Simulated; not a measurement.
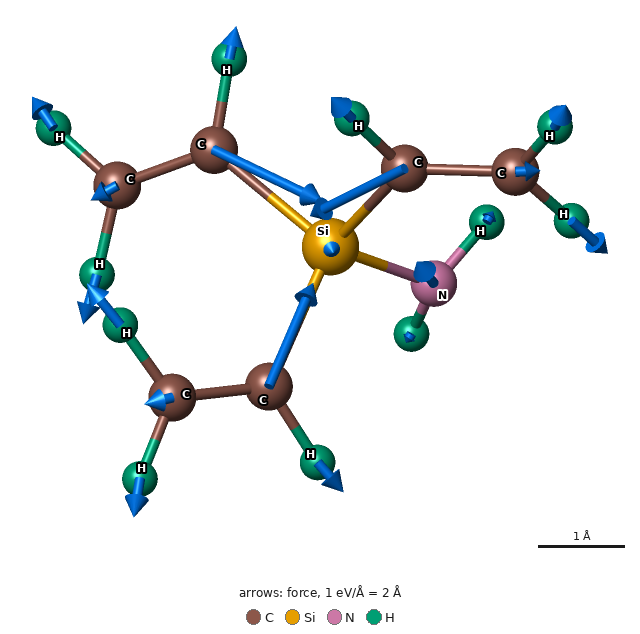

Starting geometry of C$_{6}$H$_{11}$NSi with the computed forces as blue arrows. A ball-and-stick model, seen from a free direction.

The start comes from GFN2-xTB.

Computed with an electronic-structure code, RKS PBE0-D4/def2-TZVP.

Input file:
```yaml
crystal:
  periodic: [false, false, false]
  atoms:
    - {symbol: C, position_ang: [-1.745050, 0.048800, -1.868500]}
    - {symbol: C, position_ang: [-1.613920, -0.055940, -0.556450]}
    - {symbol: Si, position_ang: [0.036840, -0.053810, 0.360990]}
    - {symbol: N, position_ang: [-0.338010, -0.644000, 1.948940]}
    - {symbol: C, position_ang: [0.730130, 1.691110, 0.569470]}
    - {symbol: C, position_ang: [0.580100, 2.436650, 1.651770]}
    - {symbol: C, position_ang: [1.329970, -1.069640, -0.589130]}
    - {symbol: C, position_ang: [1.050870, -2.075890, -1.401930]}
    - {symbol: H, position_ang: [-2.706610, 0.056920, -2.360670]}
    - {symbol: H, position_ang: [-0.888250, 0.130150, -2.517870]}
    - {symbol: H, position_ang: [-2.510370, -0.131860, 0.046380]}
    - {symbol: H, position_ang: [-0.820130, -1.525220, 2.029220]}
    - {symbol: H, position_ang: [0.375070, -0.583880, 2.657910]}
    - {symbol: H, position_ang: [1.277290, 2.106260, -0.268450]}
    - {symbol: H, position_ang: [0.039420, 2.072960, 2.509600]}
    - {symbol: H, position_ang: [0.982390, 3.435850, 1.734160]}
    - {symbol: H, position_ang: [2.374180, -0.820260, -0.431780]}
    - {symbol: H, position_ang: [1.813190, -2.646850, -1.911830]}
    - {symbol: H, position_ang: [0.032890, -2.371380, -1.601850]}
basis:
  gaussian: {orbitals: def2-TZVP}
hamiltonian: {xc: pbe0, dispersion: d4}
relax: {f_tol: 0.005, max_steps: 150}
```

Command:
```bash
dft run in.yaml --threads 4 --pin off --events-out ev --progress --plain --max-ram 66560MiB --backend cuda --devices 0, --max-vram 37GiB
```

> What follows when this structure is relaxed?

It isn't relaxed: the largest force vector, on C atoms, is 0.82 eV/Å. The final displacements have little in common with the starting forces (cosine between the two patterns −0.14). The atom that moves furthest after the best rigid fit is H19 (1.95 Å). By element the largest moves are H 1.95 Å, C 0.71 Å, N 0.38 Å, Si 0.26 Å. Among the contacts that change: Si3–C7 1.899 → 1.868 Å, C2–Si3 1.889 → 1.864 Å, Si3–N4 1.735 → 1.718 Å, C1–H10 1.078 → 1.087 Å. Among the angles between lasting bonds that change: Si3–N4–H13 118.1° → 121.5°, C2–Si3–N4 104.8° → 107.1°, H12–N4–H13 109.6° → 111.8°. Among other motions, groups turn about Si3–C7 by about 85°, C2–Si3 by about 50°. Over 41 accepted moves (44 points after the start) the energy falls by 12.4 kJ/mol. Largest force component: 0.74 eV/Å at the start, 0.0035 eV/Å at the end. The line search rejected the trial steps at points 20, 21, 27 of the run, counted from 0.

Timing: the PBE0-D4/def2-TZVP relaxation behind this (19 atoms in its input) took 59 s on one NVIDIA H100 GPU, with 4 threads of AMD EPYC 7R13. The host and GPU were shared, and the program was a development build.
